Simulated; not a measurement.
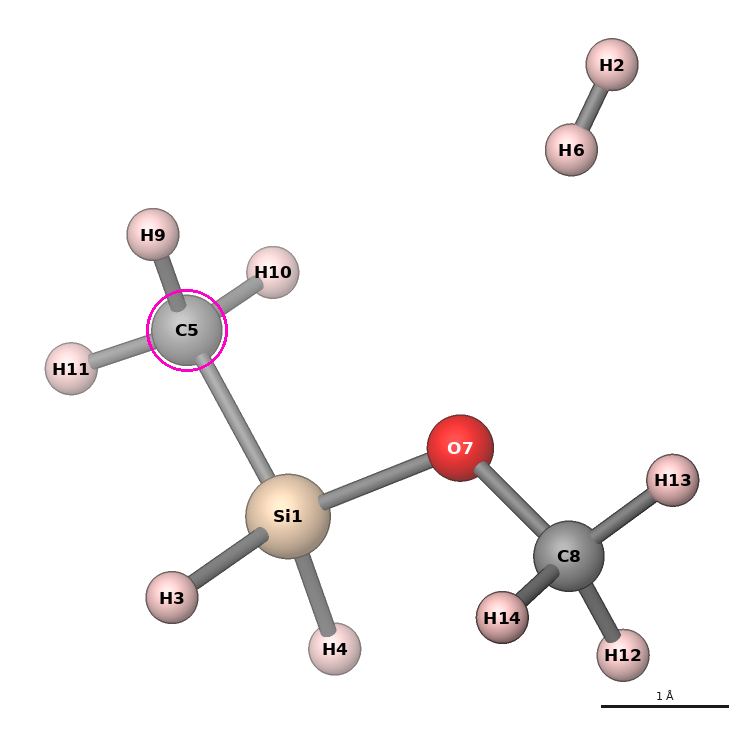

Orthographic view. Atoms fade into the background with distance from the viewer. The computed structure is the end point of a PBE0-D4/def2-TZVP optimisation.

Which atoms are bonded to the circled atom?

Answer. The circled atom is C5; it is bonded to Si1, H9, H10, H11.

What is the shortest path along bonds from the circled atom to C8?

Answer. C5–Si1–O7–C8, 3 bonds; through space the two are 4.18 Å apart.

Of Si1 and H4, which is nearer the viewer?

Answer. Si1; the bond to H4 points away from the viewer, so it looks shorter than its 1.49 Å.

Which two atoms are farthest apart in space?

Answer. H11 and H13, 5.80 Å.

The PBE0-D4/def2-TZVP run behind this (14 atoms in its input) took 40 s on 8 threads of AMD EPYC 9R45. The host was shared, so the time is rough. The program was a development build.
